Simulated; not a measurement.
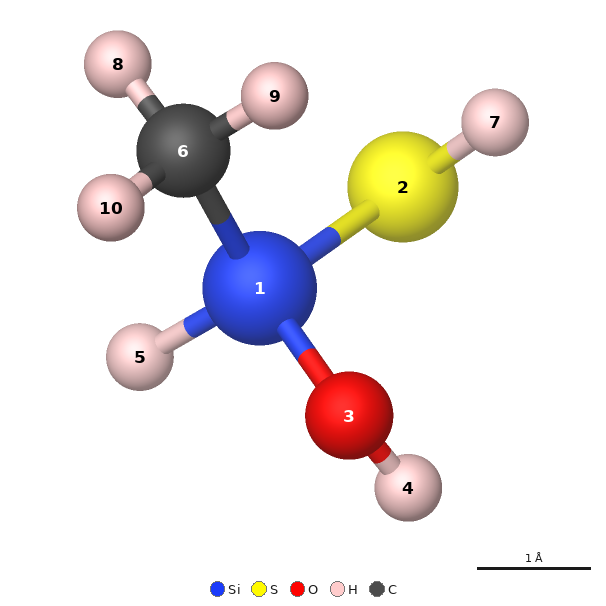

Orthographic view with a scale bar. The geometry was computed by an optimisation with PBE0-D4/def2-TZVP.

Reconstruct the coordinates (Å) as seen: x to the right, y up, z towards the viewer, origin at the mean of the atomic positions.

```xyz
10
CH6OSSi
Si  -0.13  -0.45  -0.41
S    1.14   0.45  -1.87
O    0.67  -1.58   0.49
H    1.19  -2.22   0.01
H   -1.19  -1.06  -1.25
C   -0.81   0.77   0.81
H    1.96   1.02  -0.97
H   -1.39   1.54   0.30
H    0.00   1.26   1.36
H   -1.45   0.27   1.53
```

The PBE0-D4/def2-TZVP run behind this (10 atoms in its input) needed 36 s of wall time on 4 threads of Arm Neoverse V2. The host was shared with other jobs. The program was a development build.
